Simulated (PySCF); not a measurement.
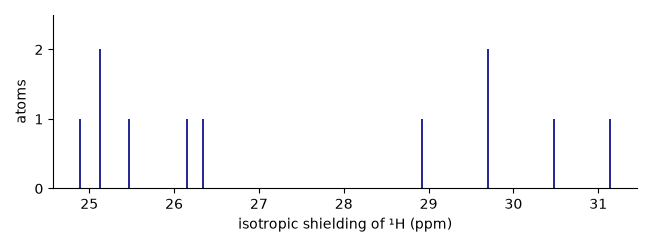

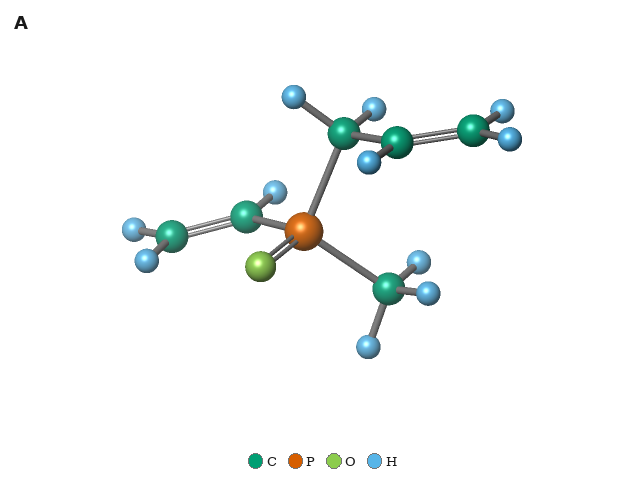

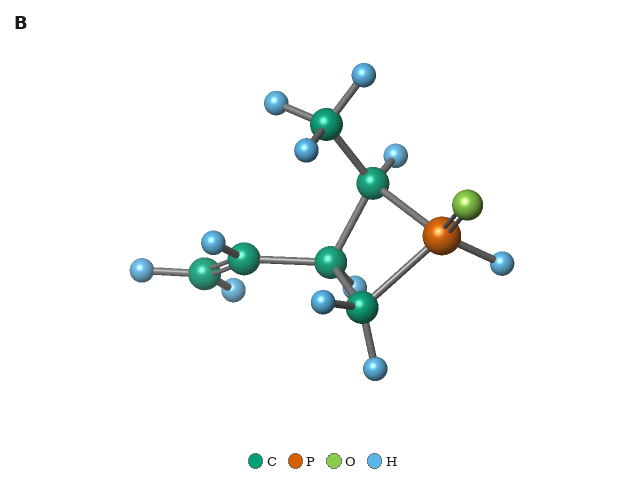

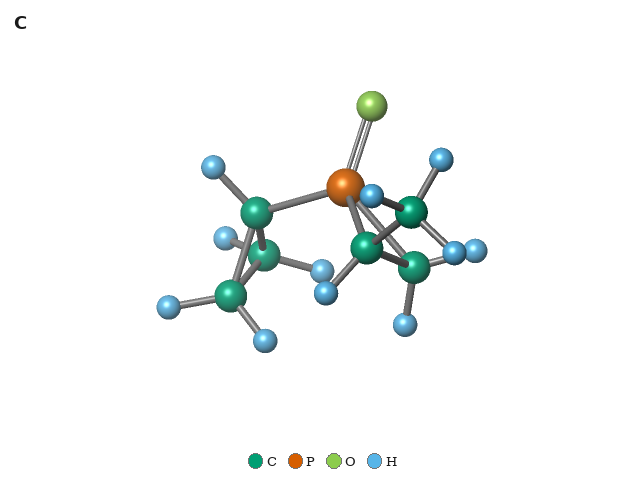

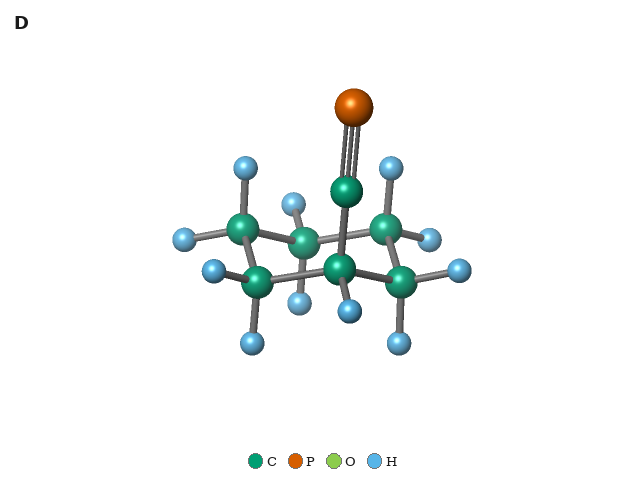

The sticks are computed shieldings of one of the molecules, for one fixed geometry (GFN2-xTB) with near-equal lines merged to their mean. Low shielding means a high chemical shift. Method: GIAO PBE0/pcSseg-1 NMR shielding, non-relativistic, gas phase (PySCF 2.14.0).

**Match the spectrum to a structure.**

A, `C=CC[P@@](C)(=O)C=C`. Its 11 H atoms give lines at 24.89, 25.13 (2 atoms), 25.47, 26.15, 26.34, 28.93, 29.70 (2 atoms), 30.47, 31.14 ppm.

The geometry is semi-empirical. Around P such bond lengths and angles can be off by a tenth of an ångström or more and by several degrees, and values that hang on the shape move with them.

Timing: 4 timed runs behind this (PBE0/pcSseg-1 NMR shielding; inputs of 19 atoms) took 91 s to 1.8 min of wall time each, on one thread (processor not recorded).
